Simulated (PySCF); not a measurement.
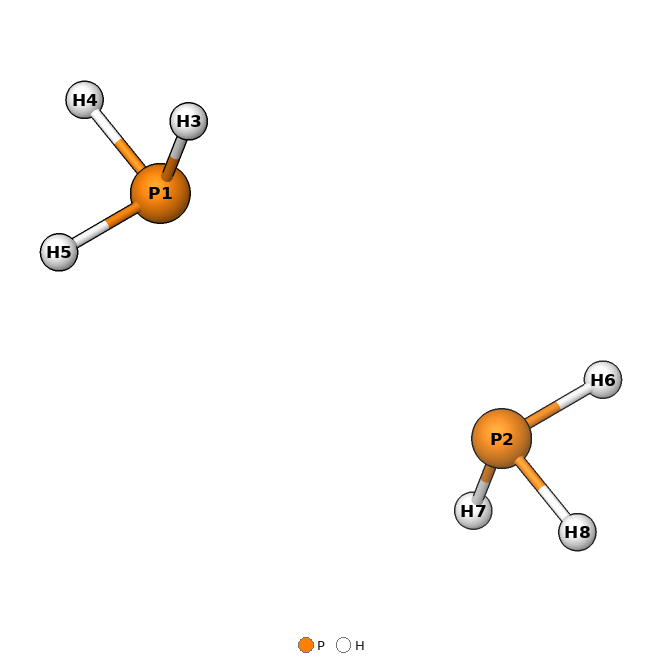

The atoms are numbered. The computed geometry is a stationary point of PBE0/def2-TZVP, a saddle point of order 4.

Which atoms are bonded, and how long are the bonds?

```csv
bond,length (Å),order
P1–H3,1.420,single
P1–H4,1.420,single
P1–H5,1.420,single
P2–H6,1.420,single
P2–H7,1.420,single
P2–H8,1.420,single
```

Timing: the run behind this (8 atoms in its input) took 2 min (wall time) on 2 threads of Arm Neoverse V1. The host was shared with other jobs, which can slow a run.
